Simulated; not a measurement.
## Wannier-function calculation, with input and output: Cd₂SeO

- system: Cd₂SeO (P4/mmm, 4 atoms in the cell)
- method: maximally localised Wannier functions of r2SCAN bands, plane waves, PAW, no spin polarisation

The structure was built on a prototype by a generator; it need not be a known phase. The geometry comes from this level: r2SCAN. It belongs to a series of runs on one base structure; here: metal d. Figures and captions count atoms from 1; the log counts them from 0 in places.

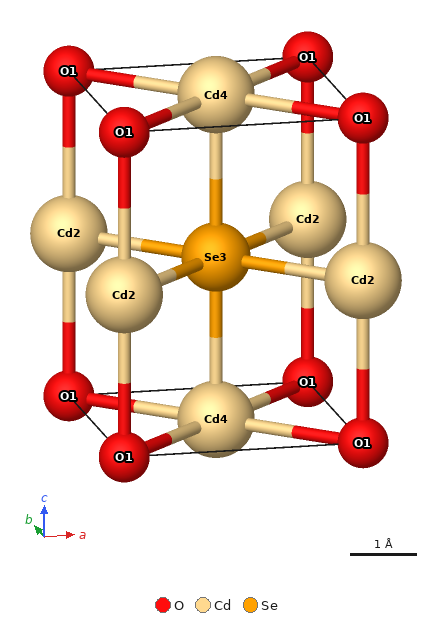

Fig. 1: The structure (ball-and-stick view of the cell of the calculation, seen slightly off an axis; atoms are numbered from 1 in the order of the input). An atom can appear more than once, as a periodic image. Near neighbours in the periodic cell (some may lie outside the picture): O has 6 Cd at 2.58 to 2.66 Å; Cd has 2 O at 2.58 Å and 4 Se at 2.66 Å; Se has 6 Cd at 2.58 to 2.66 Å; Cd has 4 O at 2.66 Å and 2 Se at 2.58 Å.

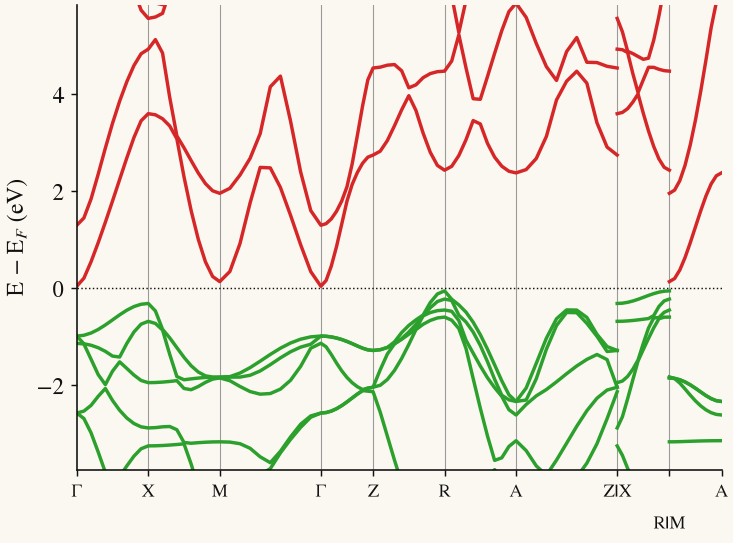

Fig. 2: Band structure along Γ–X–M–Γ–Z–R–A–Z|X–R|M–A, with energies from the Fermi level. There is a gap of 0.10 eV on this path, indirect, from R to Γ.

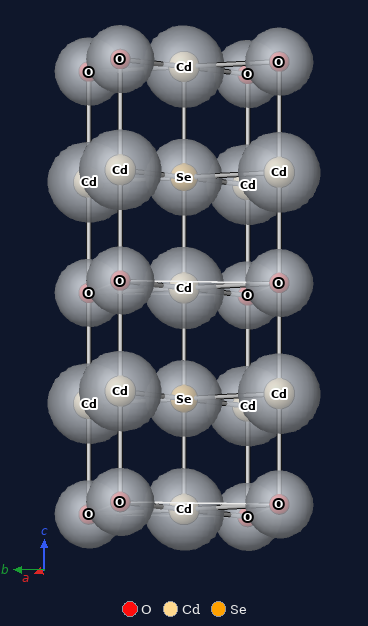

Fig. 3: Isosurface of the valence charge density (pseudo) at 0.8 e/Å³ (grey), seen at an oblique angle. Sticks mark near contacts. The outline is the cell set on symmetry axes. At this value the density breaks into separate islands; it holds about 80 % of the electrons treated as valence (semicore included). It is pinched off along the Cd–O (2.58 Å), Cd–Se (2.58 Å), Cd–Se (2.66 Å) and Cd–O (2.66 Å) contacts. On the grid the lowest density along these lines, outside the cores, is 0.22 e/Å³ (Cd–O, 2.58 Å), 0.4 e/Å³ (Cd–Se, 2.58 Å), 0.34 e/Å³ (Cd–Se, 2.66 Å) and 0.18 e/Å³ (Cd–O, 2.66 Å). The fields are those of the smooth PAW valence density.

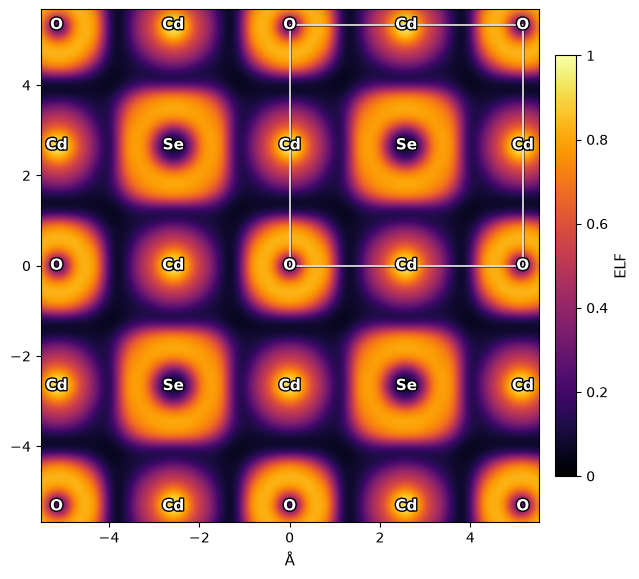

Fig. 4: Electron localisation function on the (11̄0) plane of the conventional cell. The section cuts through O, Cd and Se sites. Cd–O (2.58 Å): the ELF is about 0.10 at the midpoint, which marks ionic bonding with no shared pair. Cd–Se (2.58 Å): the ELF peaks at about 0.80 in the valence shell of Se, 0.8 Å from its nucleus, and drops to about 0.15 between the two atoms. Cd–Se (2.66 Å): the ELF peaks at about 0.80 in the valence shell of Se, 0.8 Å from its nucleus, and drops to about 0.15 between the two atoms. Cd–O (2.66 Å): the ELF is about 0.10 at the midpoint, which marks ionic bonding with no shared pair. The strong features right at Cd lie inside the PAW spheres (semicore, d or f shells) and say nothing about bonding.

The input and output of the run follow.

## The input
```yaml
crystal:
  lattice:
    - [3.7675856104, 0.0, 0.0]
    - [0.0, 3.7675856104, 0.0]
    - [0.0, 0.0, 5.1616932571]
  atoms:
    - { symbol: O, position: [0.0, 0.0, 0.0] }
    - { symbol: Cd, position: [0.0, 0.0, 0.5] }
    - { symbol: Se, position: [0.5, 0.5, 0.5] }
    - { symbol: Cd, position: [0.5, 0.5, 0.0] }
kpoints:
  mp_grid: { grid: [6, 6, 4] }
  band_path:
    path:
      - [[0.0, 0.0, 0.0], [-2.195623034782e-51, 0.5, 0.0], [0.5, 0.5, 0.0], [0.0, 0.0, 0.0], [0.0, 0.0, 0.5], [-2.195623034782e-51, 0.5, 0.5], [0.5, 0.5, 0.5], [0.0, 0.0, 0.5]]
      - [[-2.195623034782e-51, 0.5, 0.0], [-2.195623034782e-51, 0.5, 0.5]]
      - [[0.5, 0.5, 0.0], [0.5, 0.5, 0.5]]
    npoints: 10
hamiltonian:
  xc: r2scan
scf:
  occupations: { method: fermi_dirac, width: 0.02 }
  n_extra_bands: 6
output:
  forces: false
  stress: false
  eigenvalues: true
  wannier:
    kmesh: [4, 4, 4]
    projections: [{ species: Cd, l: d, shell: 4 }]
    minimise: true
    write_hr: true
    conv_tol: 1.0e-08
    max_iter: 3000
  write_density: true
  write_potential: true
  elf: true
  volumetric_format: npy
```

## File wannier.win
```
! dft wannier90 interface
! projections by site (counted from 0) and shell: 1 4D, 3 4D
! states of the run's bands (counted from 1): 16-25
! their least projectability: 0.7209
num_bands = 10
num_wann  = 10
num_iter  = 2000
conv_tol = 1e-8
conv_window = 5
guiding_centres = true
write_hr = true

begin unit_cell_cart
Ang
             3.7675856104                      0.0                      0.0
                      0.0             3.7675856104                      0.0
                      0.0                      0.0             5.1616932571
end unit_cell_cart

begin atoms_frac
O                        0.0                      0.0                      0.0
Cd                       0.0                      0.0                      0.5
Se                       0.5                      0.5                      0.5
Cd                       0.5                      0.5                      0.0
end atoms_frac

mp_grid = 4 4 4
```

Command:
```bash
dft run input.yaml --threads 4 --pin off --max-ram 3686MiB --backend cpu --events-out ev --progress --plain --runs-dir out
```

## The program's output
```
scf.n_extra_bands = 6 over 31 filled bands (N_el = 62.0): the run solves 37 bands
Engine: dft, x86_64-unknown-linux-gnu
Pseudopotentials: kind: paw
Pseudopotential: O, paw, valence charge 6, recommended cutoff 500 eV (meta_gga), O.paw
Pseudopotential: Cd, paw, valence charge 20, recommended cutoff 500 eV (meta_gga), Cd.paw
Pseudopotential: Se, paw, valence charge 16, recommended cutoff 500 eV (meta_gga), Se.paw
Functional definition: r2SCAN
  parameter k0 = 0.174
  parameter k1 = 0.065
  parameter a1 = 4.9479
  exchange = r2scan_x(k0 = k0, k1 = k1, a1 = a1)
  correlation = r2scan_c
Crystal: 4 atoms, lattice volume = 73.269 Å³
Basis set: ecut = 500 eV, 1875 PW (Γ), exchange–correlation on 120×120×160 points (64 copies of the dense FFT grid, shifted against one another)
Bands: 37, of which v1, the nominal top of the filled ones, is band 31 counted from 1 (30 counted from 0)
Symmetry: 16 space group operations
Space group: P4/mmm (ITA 123), of the structure as read, at distance tolerance 4.2e-5 Å
k-points: 30 of 144
Non-local potential: O, projectors of the file, l = 0: 2, l = 1: 2, l = 2: 1
Non-local potential: Cd, projectors of the file, l = 0: 3, l = 1: 2, l = 2: 2, l = 3: 1
Non-local potential: Se, projectors of the file, l = 0: 2, l = 1: 2, l = 2: 3, l = 3: 1
PAW form: soft (Blöchl's): semilocal exchange-correlation on the pseudo side does not see the compensation charge
PAW frozen core: O, regenerated for the run's functional (the file was generated under x = pbe(κ = 0.804, μ = 0.2195149727645171), c = pbe(β = 0.06672455060314922))
PAW frozen core: Cd, regenerated for the run's functional (the file was generated under x = pbe(κ = 0.804, μ = 0.2195149727645171), c = pbe(β = 0.06672455060314922))
PAW frozen core: Se, regenerated for the run's functional (the file was generated under x = pbe(κ = 0.804, μ = 0.2195149727645171), c = pbe(β = 0.06672455060314922))
PAW one-centre angular grid: O, 302 points (default); XC on 160 Gauss nodes
PAW one-centre angular grid: Cd, 590 points (default); XC on 160 Gauss nodes
PAW one-centre angular grid: Se, 590 points (default); XC on 160 Gauss nodes
Initial density: superposition of atomic densities (neutral atoms: chi_scale 0, normalization atom), corrected by the library's trained network
Initial wavefunctions: pseudopotential atomic-orbital guess
Functional: x = r2scan, c = r2scan; τ floored in thin density (d = 2e-4 eV/Å³)
SCF iter   1: F=—  HF=-22583.004821 eV  |F-HF|=—  |Δ(HF+E_count)|=         —  Δρ=1.10e-2  dr2=9.96e-2  dr2_τ=6.09e-2  ethr=1.77e-3  ⟨swp⟩=6.1  Hψ=4120  notcnv=0
preconditioner: auto → Resta (q_TF=auto, 2.653 Å⁻¹)  ε∞=4.9  [insulator: Δε(μ)=0.061 eV  Ē_g=13.206 eV  σ=0.020 eV  W_gap=0.63  n_scr=20 (ndim 8)  ℏωp=26.0 eV  f_vac=0.023  D(μ)=0.28/eV (n_scr^D=0)  ε∞_Penn≈4.9]
SCF iter   2: F=—  HF=-22583.019857 eV  |F-HF|=—  |Δ(HF+E_count)|=   1.50e-2  Δρ=6.72e-3  dr2=1.67e-2  dr2_τ=5.44e-3  ethr=1.61e-4  ⟨swp⟩=2.1  Hψ=2027  notcnv=0  defer=45
SCF iter   3: F=—  HF=-22583.020353 eV  |F-HF|=—  |Δ(HF+E_count)|=   4.96e-4  Δρ=3.12e-3  dr2=6.71e-3  dr2_τ=6.41e-4  ethr=2.69e-5  ⟨swp⟩=2.0  Hψ=1741  notcnv=0  defer=45
SCF iter   4: F=—  HF=-22583.020268 eV  |F-HF|=—  |Δ(HF+E_count)|=   8.55e-5  Δρ=6.55e-4  dr2=2.20e-4  dr2_τ=2.92e-5  ethr=1.08e-5  ⟨swp⟩=2.0  Hψ=1473  notcnv=0  defer=45
SCF iter   5: F=—  HF=-22583.020301 eV  |F-HF|=—  |Δ(HF+E_count)|=   3.34e-5  Δρ=2.22e-4  dr2=1.69e-5  dr2_τ=2.87e-6  ethr=3.55e-7  ⟨swp⟩=2.0  Hψ=1764  notcnv=0  defer=45
SCF iter   6: F=—  HF=-22583.020321 eV  |F-HF|=—  |Δ(HF+E_count)|=   1.97e-5  Δρ=5.17e-5  dr2=1.98e-6  dr2_τ=1.55e-7  ethr=2.73e-8  ⟨swp⟩=2.0  Hψ=1758  notcnv=0  defer=45
SCF iter   7: F=-22583.020322 eV  HF=-22583.020322 eV  |F-HF|=3.57e-8  |Δ(HF+E_count)|=   8.46e-7  Δρ=1.24e-5  dr2=7.50e-8  dr2_τ=7.74e-9  ethr=1.61e-10  ⟨swp⟩=6.2  Hψ=3896  notcnv=0
SCF 1 converged in 7 iterations: F = -22583.020322 eV  dr2 = 7.50e-8
  greatest PAW one-centre occupation: 1.002 electrons in one spin orbital (limit 2), on the Cd atom at site 3 (counted from 0), in its partial waves of l = 1
NSCF: frozen V_eff on 93 k-points
NSCF: frozen V_eff on 22 k-points
WARN: eigensolver did not converge (k=0): 2 band(s) unlocked after 20 sweeps at ethr=1.56e-12 eV (storage-precision floor; scheduled 1.00e-12 eV) (lowest unlocked band 35, counted from 0; max residual 2.92e-4 eV among the unlocked bands, 2.92e-4 eV over every band; other slots of this pass that fall short are told together in one closing line; warning suppressed until the next SCF loop or pass starts)
the Wannier pass solved 22 of the 64 points of its mesh, and has the states at the others by symmetry: states obtained by the crystal's operations at points that were solved too leave a residual of 6.36e-13 eV (read by the count's bands and the next), within 6.67e-6 eV
SCF converged after 7 iterations
Free energy (F): -22583.020322 eV
Harris-Foulkes:  -22583.020322 eV  (|F-HF|=3.57e-8)
Internal energy: -22583.020093 eV  (E = F + TS)
E sigma→0 (E₀):  -22583.020207 eV
Entropy (-TS):   -0.000229 eV (-0.057 meV/atom)
Fermi energy:    11.113806 eV
--- Per-component energies (eV) ---
  E_band       = -1248.067029
  E_kinetic    = 1304.484171
  E_local      = -8758.193047  (includes V_loc(G=0)·N_el)
  E_nonlocal   = -477.083327
  E_hartree    = 4146.510699
  E_xc         = -508.520944
  E_vxc        = -702.762744  (∫ρ·V_xc dr)
  E_paw        = -10297.908333  (= ΣΔE_a)
  E_vpaw       = -953.737912  (= ΣTr[D̂ρ^β])
  E_aug_tail   = 0.000782  (compensation charges beyond the density's cutoff)
  E_vtau       = 46.211602  (kinetic-family band-sum trace: ∫τ·v_τ [+ j·A + Jᵃ·Aᵃ] dr)
  E_ewald      = -7989.383841
  E_core_change = -2.926253  (= ΣΔE_core)
  E_smearing   = -0.000229  (= −TS)
  E_closure    = 0.000000  (closes the sum)
  Σ components = -22583.020322   (vs F -22583.020322, Δ=0.00e0)
--- Band table (eV; the first three rows and the last of 30) ---
  k-point 0: bands = ["-93.7926", "-93.5277", "-54.0005", "-54.0005", "-53.8930", "-53.7702", "-53.6621", "-53.6621", "-37.0912", "-37.0713", "-37.0713", "-37.0605", "-37.0516", "-5.8320", "-3.4748", "2.3900", "2.5478", "2.7526", "2.7526", "2.8339", "3.0389", "3.1381", "3.1381", "3.3016", "3.6071", "6.4123", "8.5403", "8.5403", "9.9784", "10.1272", "10.1272", "11.1541", "12.4105", "17.7584", "20.3668", "22.2424", "22.2424"]
  k-point 1: bands = ["-93.7926", "-93.5277", "-54.0005", "-54.0005", "-53.8930", "-53.7703", "-53.6621", "-53.6621", "-37.0909", "-37.0712", "-37.0712", "-37.0605", "-37.0516", "-5.7956", "-3.3905", "2.3984", "2.5512", "2.5856", "2.7811", "2.7811", "3.0304", "3.0659", "3.0659", "3.1440", "3.2978", "6.6538", "8.7692", "8.7692", "9.2741", "10.0164", "10.0164", "12.9081", "13.2041", "17.8670", "19.7774", "20.5853", "20.5853"]
  k-point 2: bands = ["-93.7926", "-93.5277", "-54.0005", "-54.0005", "-53.8930", "-53.7703", "-53.6621", "-53.6621", "-37.0906", "-37.0712", "-37.0712", "-37.0605", "-37.0516", "-5.7585", "-3.2992", "2.2273", "2.4070", "2.5546", "2.8351", "2.8351", "2.8973", "2.9696", "2.9696", "3.0216", "3.2941", "6.7791", "8.9806", "9.0726", "9.0726", "9.8302", "9.8302", "13.8576", "15.6518", "17.9396", "17.9994", "19.3116", "19.9013"]
  k-point 29: bands = ["-93.7925", "-93.5277", "-54.0018", "-54.0018", "-53.8929", "-53.7702", "-53.6631", "-53.6631", "-37.0902", "-37.0714", "-37.0714", "-37.0607", "-37.0503", "-5.6242", "-2.6424", "2.3087", "2.7162", "2.7162", "2.7927", "2.8104", "2.8104", "2.8657", "3.3428", "3.4026", "3.5431", "6.7897", "6.7897", "7.9705", "8.5004", "8.7793", "8.7793", "13.4904", "16.9880", "16.9880", "17.4149", "18.7667", "19.2893"]
Wannier search: line search 1 of at most 3000: gauge-dependent spread (as the search counts it) 0.1323372 Å², largest recent change 5.8e-3 Å² and fall left 6.8e-7 Å² against conv_tol 1.0e-8 Å², 0 stops escaped
```

## File rho_z.tsv
```
# z_ang	rho[e/angstrom^3]
# format = dft-planar-average/11
# lattice	3.767585610	0.000000000	0.000000000
# lattice	0.000000000	3.767585610	0.000000000
# lattice	0.000000000	0.000000000	5.161693257
# sites	4
# site	8	0.000000000	0.000000000	0.000000000
# site	48	0.000000000	0.000000000	2.580846629
# site	34	1.883792805	1.883792805	2.580846629
# site	48	1.883792805	1.883792805	0.000000000
0.000000	1.937716e0
0.129042	1.815892e0
0.258085	1.494805e0
0.387127	1.084688e0
0.516169	7.048322e-1
0.645212	4.269316e-1
0.774254	2.580339e-1
0.903296	1.685694e-1
1.032339	1.263744e-1
1.161381	1.106713e-1
1.290423	1.128703e-1
1.419466	1.307943e-1
1.548508	1.669833e-1
1.677550	2.292348e-1
1.806593	3.371468e-1
1.935635	5.315257e-1
2.064677	8.625065e-1
2.193720	1.365163e0
2.322762	2.005216e0
2.451804	2.598534e0
2.580847	2.848756e0
2.709889	2.598534e0
2.838931	2.005216e0
2.967974	1.365163e0
3.097016	8.625065e-1
3.226058	5.315257e-1
3.355101	3.371468e-1
3.484143	2.292348e-1
3.613185	1.669833e-1
3.742228	1.307943e-1
3.871270	1.128703e-1
4.000312	1.106713e-1
4.129355	1.263744e-1
4.258397	1.685694e-1
4.387439	2.580339e-1
4.516482	4.269316e-1
4.645524	7.048322e-1
4.774566	1.084688e0
4.903609	1.494805e0
5.032651	1.815892e0
```

## File v_z.tsv
```
# z_ang	v_es[eV]	v_tot[eV]
# format = dft-planar-average/11
# xc	r2scan
# density_cutoff_ev	2000
# datasets	O=:simpson_from_first_knot:soft:shift=0	Cd=:simpson_from_first_knot:soft:shift=0	Se=:simpson_from_first_knot:soft:shift=0
# lattice	3.767585610	0.000000000	0.000000000
# lattice	0.000000000	3.767585610	0.000000000
# lattice	0.000000000	0.000000000	5.161693257
# sites	4
# site	8	0.000000000	0.000000000	0.000000000
# site	48	0.000000000	0.000000000	2.580846629
# site	34	1.883792805	1.883792805	2.580846629
# site	48	1.883792805	1.883792805	0.000000000
0.000000	4.169692e0	-9.971637e0
0.129042	4.540344e0	-9.441938e0
0.258085	5.562117e0	-7.906950e0
0.387127	7.031061e0	-5.538886e0
0.516169	8.770528e0	-2.641625e0
0.645212	1.057008e1	4.017937e-1
0.774254	1.193721e1	2.927198e0
0.903296	1.288612e1	4.846627e0
1.032339	1.352812e1	6.011983e0
1.161381	1.372061e1	6.407742e0
1.290423	1.353481e1	6.087558e0
1.419466	1.299962e1	5.059697e0
1.548508	1.199850e1	3.522548e0
1.677550	1.032399e1	8.955501e-1
1.806593	8.190991e0	-2.387190e0
1.935635	6.148688e0	-5.613559e0
2.064677	4.540601e0	-8.372795e0
2.193720	3.367346e0	-1.055735e1
2.322762	2.537447e0	-1.223316e1
2.451804	2.020956e0	-1.324131e1
2.580847	1.844458e0	-1.360959e1
2.709889	2.020956e0	-1.324131e1
2.838931	2.537447e0	-1.223316e1
2.967974	3.367346e0	-1.055735e1
3.097016	4.540601e0	-8.372795e0
3.226058	6.148688e0	-5.613559e0
3.355101	8.190991e0	-2.387190e0
3.484143	1.032399e1	8.955501e-1
3.613185	1.199850e1	3.522548e0
3.742228	1.299962e1	5.059697e0
3.871270	1.353481e1	6.087558e0
4.000312	1.372061e1	6.407742e0
4.129355	1.352812e1	6.011983e0
4.258397	1.288612e1	4.846627e0
4.387439	1.193721e1	2.927198e0
4.516482	1.057008e1	4.017937e-1
4.645524	8.770528e0	-2.641625e0
4.774566	7.031061e0	-5.538886e0
4.903609	5.562117e0	-7.906950e0
5.032651	4.540344e0	-9.441938e0
```

## File wannier.spreads.toml
```
omega_i_ang2 = 8.816964809163274
omega_d_ang2 = 0.0000000000000000000000000011700183657693223
omega_od_ang2 = 0.13017331890972517
omega_total_ang2 = 8.947138128072998
least_projectability = 0.7208886281752768
b_vectors_match_mmn = true
n_iter = 15
converged = true
rejected_fitted_steps = 0

[[wannier]]
r = [1.883792805199995, 1.883792805200002, -0.0000000000000006092243784374297]
spread = 0.6026824959556709

[[wannier]]
r = [0.0000000000000006667724552603679, 0.0000000000000005932496752948245, 2.580846628549997]
spread = 0.6758666300254754

[[wannier]]
r = [-0.0000000000000001722864048147312, 0.00000000000000041318772969945906, 2.580846628549997]
spread = 0.6758666300763307

[[wannier]]
r = [1.8837928051999981, 1.8837928051999993, 0.00000000000000008023033981004248]
spread = 0.7100979840452837

[[wannier]]
r = [1.8837928051999953, 1.8837928051999964, -0.00000000000000015840379569454455]
spread = 0.7363870006294366

[[wannier]]
r = [1.8837928051999964, 1.8837928051999975, -0.000000000000000587035566606744]
spread = 0.7363870008271238

[[wannier]]
r = [-0.0000000000000009285217847100613, -0.0000000000000007962643151239047, 2.5808466285499976]
spread = 0.9291151729891896

[[wannier]]
r = [-0.0000000000000004781736417378564, -0.0000000000000011035678254573365, 2.580846628549997]
spread = 0.9291151732171743

[[wannier]]
r = [0.0000000000000013781732012461228, -0.0000000000000016418703119248196, 2.5808466285499967]
spread = 1.4516900273320008

[[wannier]]
r = [1.8837928051999957, 1.8837928051999968, 0.0000000000000017178432791772352]
spread = 1.4999300129756383

[[curvature_check]]
after_line_search = 7
omega_tilde_before_ang2 = 0.13233582770902796
krylov_steps = 23
lowest_ritz_value_ang2 = -0.00867334217175342
residual_ang2 = 7.2901317869005095e-19
settled = true
first_negative_step = 3
curvature_along_ang2 = -0.008673342171753431
angle_rad = 0.7737338597047538
omega_tilde_after_ang2 = 0.13018400701510927
outcome = "escaped"

[[curvature_check]]
after_line_search = 15
omega_tilde_before_ang2 = 0.13017331890972517
krylov_steps = 21
lowest_ritz_value_ang2 = 0.0009993926563103277
residual_ang2 = 7.26738437934002e-12
settled = true
outcome = "no-negative-curvature"
```

## Summary

```tsv
quantity	value
outcome	converged
space group (tolerance 0.01 Å)	P4/mmm (123)
electrons treated	62
free energy	−22583.0203 eV
total spread of the Wannier functions	8.947 Å²
Fermi energy	11.114 eV
band gap	0.10 eV
hardware	4 threads of Intel Xeon @ 2.50GHz (Skylake/Cascade Lake), 32 GiB of memory available, shared host
wall time	9 s (CPU time 32 s)
peak memory	0.61 GiB
```

## Notes

Warnings of the run: the eigensolver left some states unconverged.
